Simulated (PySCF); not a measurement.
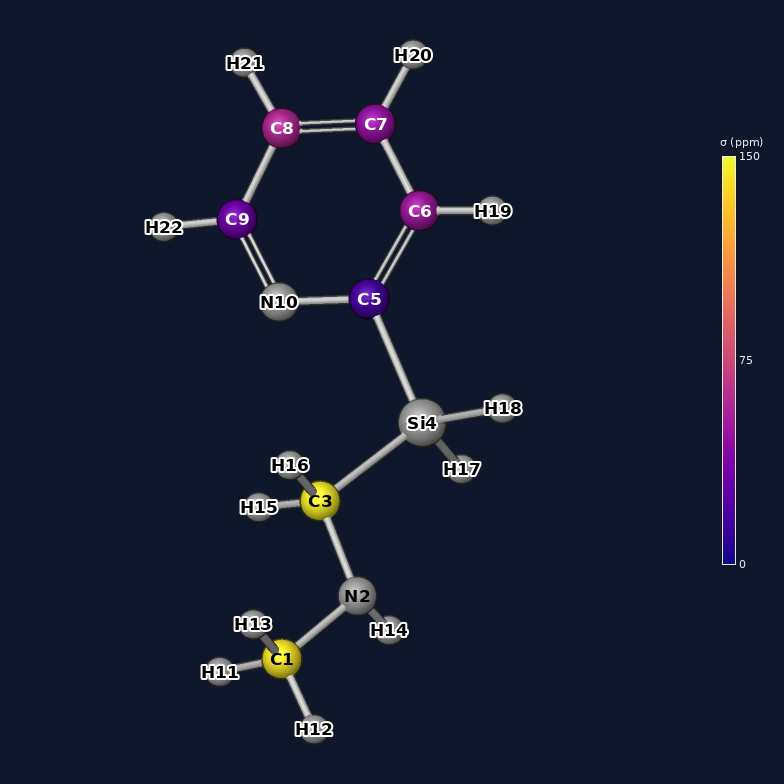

Atoms are coloured by their isotropic NMR shieldings (C only, the others grey). Computed geometry: GFN2-xTB optimisation. No frequency run is at hand to confirm it as a minimum. Method: GIAO PBE0/pcSseg-1 NMR shielding, non-relativistic, gas phase (PySCF 2.14.0).

### Which C atom is the most shielded (lowest chemical shift)?

C3 (145.9 ppm).

### Which C atom is the least shielded (highest chemical shift)?

C5 (17.6 ppm).

### How wide is the range of C shifts?

128.3 ppm.

List the isotropic NMR shieldings of the C atoms.

| atom | σ (ppm) |
| --- | --- |
| C1 | 142.7 |
| C3 | 145.9 |
| C5 | 17.6 |
| C6 | 50.4 |
| C7 | 47.2 |
| C8 | 59.0 |
| C9 | 31.6 |

The geometry is semi-empirical. Around Si such bond lengths and angles can be off by a tenth of an ångström or more and by several degrees, and values that hang on the shape move with them.

The PBE0/pcSseg-1 NMR shielding run behind this (22 atoms in its input) needed 1.7 min (wall time) on one thread of Arm Neoverse N1, with a peak memory of 1.1 GiB. The host was shared with other jobs, which can slow a run.
